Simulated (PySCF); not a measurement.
# CH8B2N2: core binding energies at several levels of theory, part 2 of 3

PySCF 2.14.0. Atoms count from 0.

### Step 5. Core-electron binding energies: PBE0, X2C

What the job is given:

```
{"job": {"kind": "xps", "xc": "PBE0"}, "charge": 0, "multiplicity": 1}
B     -1.858086     1.205964     0.577591
N     -1.041425     0.078327     0.373146
C     -1.584030    -1.264172     0.479124
B      0.368327     0.231519     0.050690
N      1.197123    -0.876862    -0.156514
H     -3.030045     1.045493     0.843065
H     -1.381753     2.311747     0.485655
H     -1.085592    -1.838306     1.279089
H     -1.458298    -1.824874    -0.463438
H     -2.656948    -1.226624     0.708897
H      0.835425     1.340243    -0.040871
H      0.901131    -1.841868    -0.095799
H      2.176801    -0.768235    -0.376421
```

Method: delta-SCF UKS PBE0, pcX-2 on the ionised atom, pcseg-1 elsewhere, spin-free X2C.

The log of the run:

```text
ground state, core basis on atom 0 (B), 141 functions
  cycle   1  E = -201.99378213  |g| = 3.57e-01
  cycle   2  E = -201.99255175  |g| = 3.89e-01
  cycle   3  E = -202.02615354  |g| = 6.90e-02
  cycle   4  E = -202.02721887  |g| = 1.77e-02
  cycle   5  E = -202.02728705  |g| = 6.32e-03
  cycle   6  E = -202.02729532  |g| = 1.78e-03
  cycle   7  E = -202.02729627  |g| = 1.44e-04
  E(ground) = -202.02708285 Eh
hole in B 1s of atom 0
  cycle   1  E = -194.44962126  |g| = 1.17e+00
  cycle   2  E = -192.93057849  |g| = 1.76e+00
  cycle   3  E = -194.63447081  |g| = 6.68e-01
  cycle   4  E = -194.84947425  |g| = 1.76e-01
  cycle   5  E = -194.86207994  |g| = 1.11e-01
  cycle   6  E = -194.86708619  |g| = 4.43e-02
  cycle   7  E = -194.86808128  |g| = 1.54e-02
  cycle   8  E = -194.86831620  |g| = 7.31e-03
  cycle   9  E = -194.86850772  |g| = 4.58e-03
  cycle  10  E = -194.86868857  |g| = 1.61e-03
  cycle  11  E = -194.86870354  |g| = 7.87e-04
  cycle  12  E = -194.86870355  |g| = 2.28e-04
  E(ion) = -194.86845848 Eh   <S^2> = 0.8440   hole on atom = 1.000   binding energy = 194.796 eV
ground state, core basis on atom 1 (N), 141 functions
  cycle   1  E = -202.04359344  |g| = 7.32e-02
  cycle   2  E = -202.04351110  |g| = 2.73e-02
  cycle   3  E = -202.04345055  |g| = 3.25e-02
  cycle   4  E = -202.04366977  |g| = 1.34e-03
  cycle   5  E = -202.04367001  |g| = 2.14e-04
  E(ground) = -202.04353953 Eh
hole in N 1s of atom 1
  cycle   1  E = -186.48280735  |g| = 1.88e+00
  cycle   2  E = -185.99361228  |g| = 1.99e+00
  cycle   3  E = -187.15169028  |g| = 3.25e-01
  cycle   4  E = -187.17928333  |g| = 1.61e-01
  cycle   5  E = -187.19016201  |g| = 3.82e-02
  cycle   6  E = -187.19074658  |g| = 3.62e-03
  cycle   7  E = -187.19075499  |g| = 1.81e-03
  cycle   8  E = -187.19075716  |g| = 6.47e-04
  cycle   9  E = -187.19075770  |g| = 2.52e-04
  E(ion) = -187.19056321 Eh   <S^2> = 0.7612   hole on atom = 1.000   binding energy = 404.170 eV
ground state, core basis on atom 2 (C), 141 functions
  cycle   1  E = -202.03229249  |g| = 6.44e-02
  cycle   2  E = -202.03206381  |g| = 4.52e-02
  cycle   3  E = -202.03233234  |g| = 2.66e-02
  cycle   4  E = -202.03247982  |g| = 3.62e-03
  cycle   5  E = -202.03248286  |g| = 2.52e-04
  E(ground) = -202.03253276 Eh
hole in C 1s of atom 2
  cycle   1  E = -190.78425940  |g| = 1.51e+00
  cycle   2  E = -190.34694714  |g| = 1.65e+00
  cycle   3  E = -191.30161019  |g| = 2.66e-01
  cycle   4  E = -191.32978500  |g| = 6.70e-02
  cycle   5  E = -191.33146411  |g| = 3.16e-02
  cycle   6  E = -191.33186484  |g| = 7.07e-03
  cycle   7  E = -191.33189441  |g| = 1.96e-03
  cycle   8  E = -191.33189886  |g| = 1.33e-03
  cycle   9  E = -191.33190010  |g| = 4.98e-04
  E(ion) = -191.33195431 Eh   <S^2> = 0.7635   hole on atom = 1.000   binding energy = 291.178 eV
ground state, core basis on atom 3 (B), 141 functions
  cycle   1  E = -202.02885082  |g| = 4.58e-02
  cycle   2  E = -202.02886038  |g| = 1.25e-02
  cycle   3  E = -202.02886616  |g| = 1.16e-02
  cycle   4  E = -202.02889731  |g| = 1.70e-03
  cycle   5  E = -202.02889895  |g| = 2.32e-04
  E(ground) = -202.02884770 Eh
hole in B 1s of atom 3
  cycle   1  E = -194.43740630  |g| = 1.18e+00
  cycle   2  E = -194.01769912  |g| = 1.36e+00
  cycle   3  E = -194.79170567  |g| = 3.34e-01
  cycle   4  E = -194.83520817  |g| = 1.62e-01
  cycle   5  E = -194.84640393  |g| = 3.58e-02
  cycle   6  E = -194.84685352  |g| = 1.94e-02
  cycle   7  E = -194.84702890  |g| = 4.93e-03
  cycle   8  E = -194.84705068  |g| = 2.01e-03
  cycle   9  E = -194.84706109  |g| = 1.10e-03
  cycle  10  E = -194.84706474  |g| = 4.26e-04
  E(ion) = -194.84694408 Eh   <S^2> = 0.7723   hole on atom = 1.000   binding energy = 195.430 eV
ground state, core basis on atom 4 (N), 141 functions
  cycle   1  E = -202.04408011  |g| = 7.25e-02
  cycle   2  E = -202.04405964  |g| = 1.79e-02
  cycle   3  E = -202.04402501  |g| = 2.22e-02
  cycle   4  E = -202.04412605  |g| = 1.49e-03
  cycle   5  E = -202.04412614  |g| = 2.70e-04
  E(ground) = -202.04397699 Eh
hole in N 1s of atom 4
  cycle   1  E = -186.48377963  |g| = 1.87e+00
  cycle   2  E = -186.23475867  |g| = 1.80e+00
  cycle   3  E = -187.14710441  |g| = 2.73e-01
  cycle   4  E = -187.16271423  |g| = 1.57e-01
  cycle   5  E = -187.17368109  |g| = 2.31e-02
  cycle   6  E = -187.17389256  |g| = 4.89e-03
  cycle   7  E = -187.17390653  |g| = 1.66e-03
  cycle   8  E = -187.17390820  |g| = 4.86e-04
  E(ion) = -187.17370155 Eh   <S^2> = 0.7597   hole on atom = 1.000   binding energy = 404.641 eV
```

Wall time 44 s (1 thread of Arm Neoverse N1, shared host); peak memory 0.54 GiB.

Binding energies by hole, beside the orbital energy of the ground state; the difference holds orbital relaxation and, for a density functional, its self-interaction error:

```csv
hole,stands for,environment,ΔSCF (eV),−ε (eV),⟨S²⟩
B1s on B0,B0,"boron bonded to N, 2 H",194.80,184.1,0.844
N1s on N1,N1,"nitrogen bonded to C, 2 B",404.17,391.5,0.761
C1s on C2,C2,methyl carbon bonded to N,291.18,279.1,0.764
B1s on B3,B3,"boron bonded to 2 N, H",195.43,184.5,0.772
N1s on N4,N4,"nitrogen bonded to B, 2 H",404.64,391.5,0.760
```

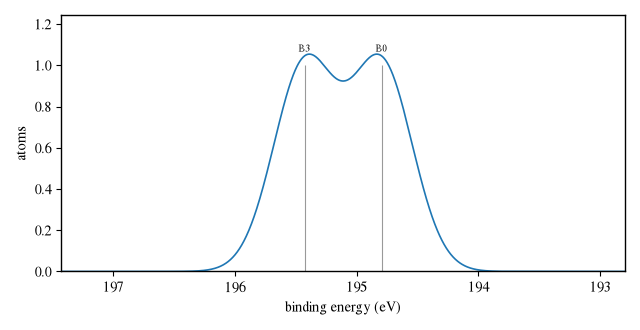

The B1s photoelectron lines, weighted by the number of atoms. Lines are broadened to a width of 0.60 eV (Gaussian).

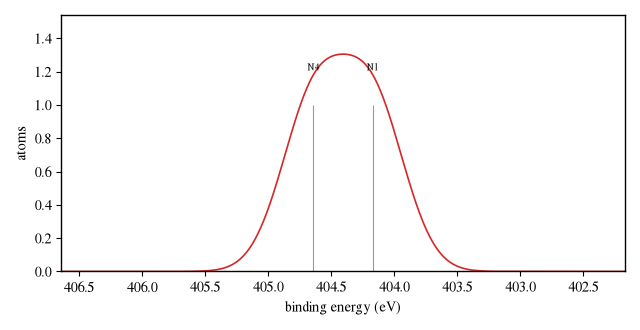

The N1s photoelectron lines, weighted by the number of atoms. Lines are broadened to a width of 0.60 eV (Gaussian).

### Step 6. Core-electron binding energies: PBE, X2C

The job, as its differences from that of step 5:

```diff
@@ -1,2 +1,2 @@
-{"job": {"kind": "xps", "xc": "PBE0"}, "charge": 0, "multiplicity": 1}
+{"job": {"kind": "xps", "xc": "PBE"}, "charge": 0, "multiplicity": 1}
 B     -1.858086     1.205964     0.577591
```

Level: delta-SCF UKS PBE, pcX-2 on the ionised atom, pcseg-1 elsewhere, spin-free X2C.

The log of the run:

```text
ground state, core basis on atom 0 (B), 141 functions
  cycle   1  E = -201.93176827  |g| = 4.87e-01
  cycle   2  E = -201.85969169  |g| = 7.46e-01
  cycle   3  E = -201.99156443  |g| = 1.49e-01
  cycle   4  E = -201.99717203  |g| = 3.02e-02
  cycle   5  E = -201.99734804  |g| = 1.41e-02
  cycle   6  E = -201.99739020  |g| = 4.40e-03
  cycle   7  E = -201.99739334  |g| = 9.03e-04
  cycle   8  E = -201.99739475  |g| = 1.86e-04
  E(ground) = -201.99710129 Eh
hole in B 1s of atom 0
  cycle   1  E = -194.43198165  |g| = 1.17e+00
  cycle   2  E = -192.19217423  |g| = 2.05e+00
  cycle   3  E = -194.50961035  |g| = 8.20e-01
  cycle   4  E = -194.82269835  |g| = 2.57e-01
  cycle   5  E = -194.82157791  |g| = 2.63e-01
  cycle   6  E = -194.85402081  |g| = 8.19e-02
  cycle   7  E = -194.85692406  |g| = 2.11e-02
  cycle   8  E = -194.85720117  |g| = 5.61e-03
  cycle   9  E = -194.85724484  |g| = 2.80e-03
  cycle  10  E = -194.85726269  |g| = 1.31e-03
  cycle  11  E = -194.85726781  |g| = 7.63e-04
  cycle  12  E = -194.85726833  |g| = 1.93e-04
  E(ion) = -194.85693163 Eh   <S^2> = 0.8139   hole on atom = 1.000   binding energy = 194.294 eV
ground state, core basis on atom 1 (N), 141 functions
  cycle   1  E = -202.01265937  |g| = 9.19e-02
  cycle   2  E = -202.01223671  |g| = 5.05e-02
  cycle   3  E = -202.01179089  |g| = 6.87e-02
  cycle   4  E = -202.01278743  |g| = 5.85e-03
  cycle   5  E = -202.01279799  |g| = 5.70e-04
  cycle   6  E = -202.01279763  |g| = 2.49e-04
  E(ground) = -202.01262508 Eh
hole in N 1s of atom 1
  cycle   1  E = -186.46109324  |g| = 1.89e+00
  cycle   2  E = -185.28011930  |g| = 2.44e+00
  cycle   3  E = -187.06735939  |g| = 4.98e-01
  cycle   4  E = -187.07526803  |g| = 4.41e-01
  cycle   5  E = -187.16553557  |g| = 9.45e-02
  cycle   6  E = -187.16935794  |g| = 9.46e-03
  cycle   7  E = -187.16939352  |g| = 3.71e-03
  cycle   8  E = -187.16940131  |g| = 7.40e-04
  cycle   9  E = -187.16940129  |g| = 3.12e-04
  E(ion) = -187.16914872 Eh   <S^2> = 0.7592   hole on atom = 1.000   binding energy = 403.912 eV
ground state, core basis on atom 2 (C), 141 functions
  cycle   1  E = -202.00212641  |g| = 7.88e-02
  cycle   2  E = -202.00135912  |g| = 6.93e-02
  cycle   3  E = -202.00181210  |g| = 5.06e-02
  cycle   4  E = -202.00234326  |g| = 1.03e-02
  cycle   5  E = -202.00236918  |g| = 8.50e-04
  cycle   6  E = -202.00236976  |g| = 3.65e-04
  E(ground) = -202.00243742 Eh
hole in C 1s of atom 2
  cycle   1  E = -190.76630294  |g| = 1.52e+00
  cycle   2  E = -189.38268990  |g| = 2.25e+00
  cycle   3  E = -191.22198706  |g| = 4.44e-01
  cycle   4  E = -191.25680796  |g| = 3.71e-01
  cycle   5  E = -191.31238065  |g| = 8.88e-02
  cycle   6  E = -191.31555178  |g| = 3.00e-02
  cycle   7  E = -191.31601113  |g| = 1.05e-02
  cycle   8  E = -191.31605697  |g| = 2.23e-03
  cycle   9  E = -191.31606047  |g| = 3.55e-04
  E(ion) = -191.31613882 Eh   <S^2> = 0.7610   hole on atom = 1.000   binding energy = 290.789 eV
ground state, core basis on atom 3 (B), 141 functions
  cycle   1  E = -201.99899119  |g| = 5.63e-02
  cycle   2  E = -201.99897250  |g| = 1.57e-02
  cycle   3  E = -201.99893028  |g| = 2.07e-02
  cycle   4  E = -201.99902965  |g| = 4.06e-03
  cycle   5  E = -201.99903311  |g| = 6.27e-04
  cycle   6  E = -201.99903298  |g| = 2.46e-04
  E(ground) = -201.99893971 Eh
hole in B 1s of atom 3
  cycle   1  E = -194.41899738  |g| = 1.19e+00
  cycle   2  E = -192.15367472  |g| = 2.02e+00
  cycle   3  E = -194.42793578  |g| = 7.76e-01
  cycle   4  E = -194.74042016  |g| = 4.43e-01
  cycle   5  E = -194.81914217  |g| = 1.87e-01
  cycle   6  E = -194.83125124  |g| = 8.83e-02
  cycle   7  E = -194.83404380  |g| = 4.38e-02
  cycle   8  E = -194.83500594  |g| = 3.20e-03
  cycle   9  E = -194.83501239  |g| = 1.17e-03
  cycle  10  E = -194.83501338  |g| = 3.14e-04
  E(ion) = -194.83482939 Eh   <S^2> = 0.7697   hole on atom = 1.000   binding energy = 194.945 eV
ground state, core basis on atom 4 (N), 141 functions
  cycle   1  E = -202.01381014  |g| = 9.12e-02
  cycle   2  E = -202.01362262  |g| = 3.56e-02
  cycle   3  E = -202.01330000  |g| = 5.29e-02
  cycle   4  E = -202.01389809  |g| = 5.47e-03
  cycle   5  E = -202.01390554  |g| = 8.94e-04
  cycle   6  E = -202.01390729  |g| = 3.94e-04
  E(ground) = -202.01369851 Eh
hole in N 1s of atom 4
  cycle   1  E = -186.46202039  |g| = 1.88e+00
  cycle   2  E = -183.58338395  |g| = 2.68e+00
  cycle   3  E = -186.80195427  |g| = 7.15e-01
  cycle   4  E = -187.08860641  |g| = 3.29e-01
  cycle   5  E = -187.14135974  |g| = 1.68e-01
  cycle   6  E = -187.15162980  |g| = 7.52e-02
  cycle   7  E = -187.15405959  |g| = 1.41e-02
  cycle   8  E = -187.15415861  |g| = 4.07e-03
  cycle   9  E = -187.15416829  |g| = 8.39e-04
  cycle  10  E = -187.15416925  |g| = 3.47e-04
  E(ion) = -187.15388586 Eh   <S^2> = 0.7579   hole on atom = 1.000   binding energy = 404.356 eV
```

Wall time 27 s (1 thread of Arm Neoverse N1, shared host); peak memory 0.54 GiB.

The holes in one table. −ε is the ground-state orbital energy:

```csv
hole,stands for,environment,ΔSCF (eV),−ε (eV),⟨S²⟩
B1s on B0,B0,"boron bonded to N, 2 H",194.29,176.5,0.814
N1s on N1,N1,"nitrogen bonded to C, 2 B",403.91,380.8,0.759
C1s on C2,C2,methyl carbon bonded to N,290.79,269.9,0.761
B1s on B3,B3,"boron bonded to 2 N, H",194.95,176.9,0.770
N1s on N4,N4,"nitrogen bonded to B, 2 H",404.36,380.8,0.758
```

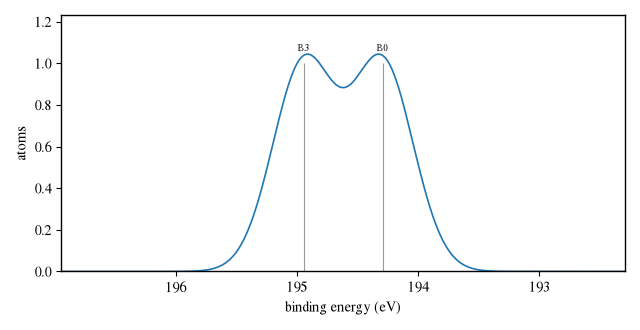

The B1s photoelectron lines, weighted by the number of atoms. Lines are broadened to a width of 0.60 eV (Gaussian).

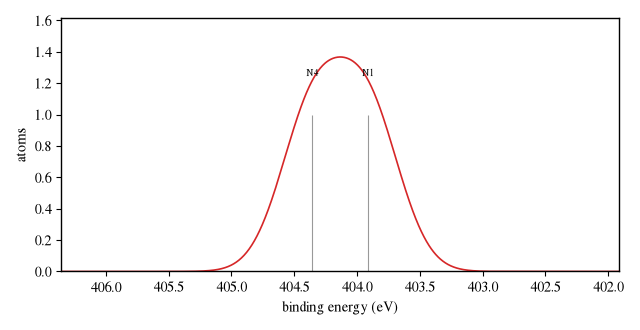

The N1s photoelectron lines, weighted by the number of atoms. Lines are broadened to a width of 0.60 eV (Gaussian).

### Step 7. X-ray photoelectron lines: HF, X2C

The job, as its differences from that of step 6:

```diff
@@ -1,2 +1,2 @@
-{"job": {"kind": "xps", "xc": "PBE"}, "charge": 0, "multiplicity": 1}
+{"job": {"kind": "xps", "xc": "HF"}, "charge": 0, "multiplicity": 1}
 B     -1.858086     1.205964     0.577591
```

Level: delta-SCF UKS HF, pcX-2 on the ionised atom, pcseg-1 elsewhere, spin-free X2C.

The log of the run:

```text
ground state, core basis on atom 0 (B), 141 functions
  cycle   1  E = -200.88449211  |g| = 3.96e-01
  cycle   2  E = -200.94009873  |g| = 1.14e-01
  cycle   3  E = -200.94433026  |g| = 4.37e-02
  cycle   4  E = -200.94489028  |g| = 5.34e-03
  cycle   5  E = -200.94490092  |g| = 1.97e-03
  cycle   6  E = -200.94490212  |g| = 4.97e-04
  E(ground) = -200.94490212 Eh
hole in B 1s of atom 0
  cycle   1  E = -193.35805365  |g| = 1.15e+00
  cycle   2  E = -193.63925752  |g| = 5.19e-01
  cycle   3  E = -193.74827237  |g| = 1.55e-01
  cycle   4  E = -193.75893275  |g| = 4.47e-02
  cycle   5  E = -193.76029237  |g| = 1.83e-02
  cycle   6  E = -193.76115508  |g| = 1.62e-02
  cycle   7  E = -193.76212607  |g| = 1.54e-02
  cycle   8  E = -193.76311416  |g| = 1.54e-02
  cycle   9  E = -193.76365575  |g| = 1.54e-02
  cycle  10  E = -193.76341872  |g| = 1.54e-02
[... 30 cycles left out ...]
  cycle  41  E = -193.74730365  |g| = 3.58e-02
  cycle  42  E = -193.74756313  |g| = 3.50e-02
  cycle  43  E = -193.74719088  |g| = 3.61e-02
  cycle  44  E = -193.74943565  |g| = 2.91e-02
  cycle  45  E = -193.75239682  |g| = 2.17e-02
  cycle  46  E = -193.75721320  |g| = 2.07e-02
  cycle  47  E = -193.74903438  |g| = 3.34e-02
  cycle  48  E = -193.75035999  |g| = 3.02e-02
  cycle  49  E = -193.75143028  |g| = 2.74e-02
  cycle  50  E = -193.75131564  |g| = 2.81e-02
hole again with damping 0.5
  cycle   1  E = -193.35805365  |g| = 1.15e+00
  cycle   2  E = -193.63925752  |g| = 5.19e-01
  cycle   3  E = -193.75543523  |g| = 8.71e-02
  cycle   4  E = -193.75852422  |g| = 4.21e-02
  cycle   5  E = -193.75940057  |g| = 2.77e-02
  cycle   6  E = -193.76038047  |g| = 1.81e-02
  cycle   7  E = -193.76118698  |g| = 1.62e-02
  cycle   8  E = -193.76248123  |g| = 1.53e-02
  cycle   9  E = -193.76329898  |g| = 1.53e-02
  cycle  10  E = -193.76369968  |g| = 1.53e-02
[... 60 cycles left out ...]
  cycle  71  E = -193.75341669  |g| = 3.64e-02
  cycle  72  E = -193.75321897  |g| = 3.69e-02
  cycle  73  E = -193.75282275  |g| = 3.76e-02
  cycle  74  E = -193.75447094  |g| = 3.61e-02
  cycle  75  E = -193.75394523  |g| = 3.05e-02
  cycle  76  E = -193.75394610  |g| = 2.64e-02
  cycle  77  E = -193.75368572  |g| = 3.09e-02
  cycle  78  E = -193.75549609  |g| = 3.56e-02
  cycle  79  E = -193.76164445  |g| = 3.15e-02
  cycle  80  E = -193.75172469  |g| = 5.09e-02
hole again, all orbitals by overlap
  cycle   1  E = -193.35805365  |g| = 1.15e+00
  cycle   2  E = -193.63925752  |g| = 5.19e-01
  cycle   3  E = -193.75543523  |g| = 8.71e-02
  cycle   4  E = -193.75852422  |g| = 4.21e-02
  cycle   5  E = -193.75940057  |g| = 2.77e-02
  cycle   6  E = -193.76038047  |g| = 1.81e-02
  cycle   7  E = -193.76118698  |g| = 1.62e-02
  cycle   8  E = -193.76248123  |g| = 1.53e-02
  cycle   9  E = -193.76329898  |g| = 1.53e-02
  cycle  10  E = -193.76369968  |g| = 1.53e-02
[... 60 cycles left out ...]
  cycle  71  E = -193.75341669  |g| = 3.64e-02
  cycle  72  E = -193.75321897  |g| = 3.69e-02
  cycle  73  E = -193.75282275  |g| = 3.76e-02
  cycle  74  E = -193.75447094  |g| = 3.61e-02
  cycle  75  E = -193.75394523  |g| = 3.05e-02
  cycle  76  E = -193.75394610  |g| = 2.64e-02
  cycle  77  E = -193.75368572  |g| = 3.09e-02
  cycle  78  E = -193.75549609  |g| = 3.56e-02
  cycle  79  E = -193.76164445  |g| = 3.15e-02
  cycle  80  E = -193.75172469  |g| = 5.09e-02
  E(ion) = -193.75172469 Eh   <S^2> = 0.9599   hole on atom = 1.000   binding energy = 195.736 eV
ground state, core basis on atom 1 (N), 141 functions
  cycle   1  E = -200.96393582  |g| = 3.07e-02
  cycle   2  E = -200.96402063  |g| = 5.30e-03
  cycle   3  E = -200.96402547  |g| = 3.28e-03
  cycle   4  E = -200.96402758  |g| = 3.20e-04
  E(ground) = -200.96402758 Eh
hole in N 1s of atom 1
  cycle   1  E = -185.41131049  |g| = 1.86e+00
  cycle   2  E = -185.81307622  |g| = 1.06e+00
  cycle   3  E = -186.11289118  |g| = 1.16e-01
  cycle   4  E = -186.11777234  |g| = 2.46e-02
  cycle   5  E = -186.11826370  |g| = 1.43e-02
  cycle   6  E = -186.11850899  |g| = 6.33e-03
  cycle   7  E = -186.11857263  |g| = 1.99e-03
  cycle   8  E = -186.11857854  |g| = 6.69e-04
  cycle   9  E = -186.11857922  |g| = 2.41e-04
  E(ion) = -186.11857922 Eh   <S^2> = 0.7761   hole on atom = 1.000   binding energy = 403.965 eV
ground state, core basis on atom 2 (C), 141 functions
  cycle   1  E = -200.95019461  |g| = 2.95e-02
  cycle   2  E = -200.95027630  |g| = 1.19e-02
  cycle   3  E = -200.95030315  |g| = 3.39e-03
  cycle   4  E = -200.95030561  |g| = 3.75e-04
  E(ground) = -200.95030561 Eh
hole in C 1s of atom 2
  cycle   1  E = -189.68913880  |g| = 1.49e+00
  cycle   2  E = -190.04384248  |g| = 7.57e-01
  cycle   3  E = -190.22982440  |g| = 1.07e-01
  cycle   4  E = -190.23471142  |g| = 2.32e-02
  cycle   5  E = -190.23532059  |g| = 1.58e-02
  cycle   6  E = -190.23574026  |g| = 9.28e-03
  cycle   7  E = -190.23595453  |g| = 3.02e-03
  cycle   8  E = -190.23597657  |g| = 8.20e-04
  cycle   9  E = -190.23597763  |g| = 3.37e-04
  E(ion) = -190.23597763 Eh   <S^2> = 0.7894   hole on atom = 1.000   binding energy = 291.552 eV
ground state, core basis on atom 3 (B), 141 functions
  cycle   1  E = -200.94650611  |g| = 2.63e-02
  cycle   2  E = -200.94661499  |g| = 5.03e-03
  cycle   3  E = -200.94662121  |g| = 1.99e-03
  cycle   4  E = -200.94662228  |g| = 4.16e-04
  E(ground) = -200.94662228 Eh
hole in B 1s of atom 3
  cycle   1  E = -193.34773076  |g| = 1.16e+00
  cycle   2  E = -193.63405813  |g| = 4.99e-01
  cycle   3  E = -193.73411234  |g| = 1.22e-01
  cycle   4  E = -193.74057206  |g| = 2.80e-02
  cycle   5  E = -193.74113891  |g| = 1.34e-02
  cycle   6  E = -193.74148019  |g| = 8.59e-03
  cycle   7  E = -193.74175123  |g| = 4.84e-03
  cycle   8  E = -193.74185972  |g| = 3.15e-03
  cycle   9  E = -193.74191110  |g| = 2.16e-03
  cycle  10  E = -193.74193551  |g| = 1.29e-03
  cycle  11  E = -193.74194671  |g| = 8.67e-04
  cycle  12  E = -193.74195062  |g| = 5.74e-04
  cycle  13  E = -193.74195303  |g| = 3.05e-04
  E(ion) = -193.74195303 Eh   <S^2> = 0.8007   hole on atom = 1.000   binding energy = 196.049 eV
ground state, core basis on atom 4 (N), 141 functions
  cycle   1  E = -200.96230023  |g| = 2.79e-02
  cycle   2  E = -200.96235672  |g| = 3.86e-03
  cycle   3  E = -200.96235977  |g| = 2.10e-03
  cycle   4  E = -200.96236068  |g| = 3.22e-04
  E(ground) = -200.96236068 Eh
hole in N 1s of atom 4
  cycle   1  E = -185.40434690  |g| = 1.84e+00
  cycle   2  E = -185.84608692  |g| = 9.65e-01
  cycle   3  E = -186.08568738  |g| = 9.99e-02
  cycle   4  E = -186.08923492  |g| = 2.31e-02
  cycle   5  E = -186.08967977  |g| = 1.44e-02
  cycle   6  E = -186.08991817  |g| = 5.75e-03
  cycle   7  E = -186.08997151  |g| = 1.69e-03
  cycle   8  E = -186.08997613  |g| = 3.93e-04
  E(ion) = -186.08997613 Eh   <S^2> = 0.7737   hole on atom = 1.000   binding energy = 404.698 eV
```

Run time: 66 s. Hardware: 1 thread of Arm Neoverse N1, shared host; peak memory 0.54 GiB.

Diagnosis: The run did not converge. Numbers from the part that failed are no properties of the molecule.

(Part 2 of 3 ends here.)
